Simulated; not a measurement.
# H adsorbed on Al: density of states

H on a (110) slab of Al, 5 metal layers, one H atom per 2 × 2 cell, on a bridge between two metal atoms. Calculated with the PBE functional (a plane-wave cutoff of 420 eV and 6 × 8 × 1 k-points). Curves are smoothed (Gaussian, σ = 0.15 eV).

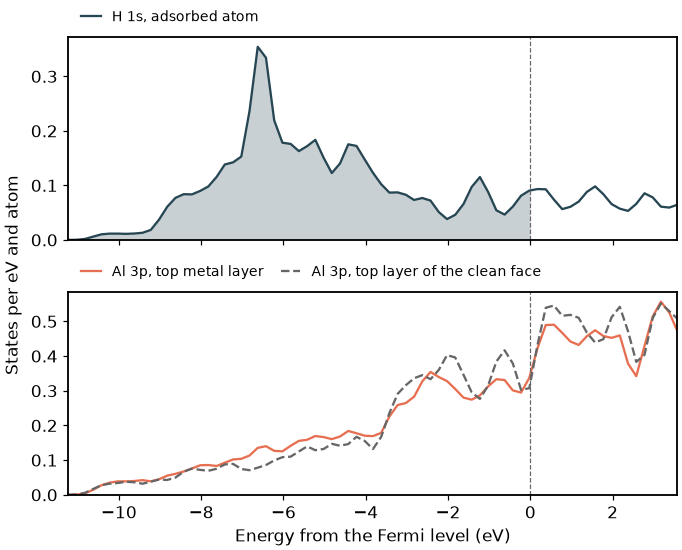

The filled H 1s states hold 1.1 electrons and peak at −6.6 eV. The work function is 3.93 eV, against 3.95 eV for the clean face.

Run times and hardware (PBE, cutoff 420 eV), all on 4 threads of Intel Xeon Platinum 8488C (Sapphire Rapids), shared host:

| run | formula | atoms | k-mesh | wall time |
| --- | --- | --- | --- | --- |
| relaxation of atoms and DOS | Al | 5 | 10×14×1 | 12 s |
| SCF, states at listed k-points and DOS | Al20H | 21 | 6×8×1 | 67 s |
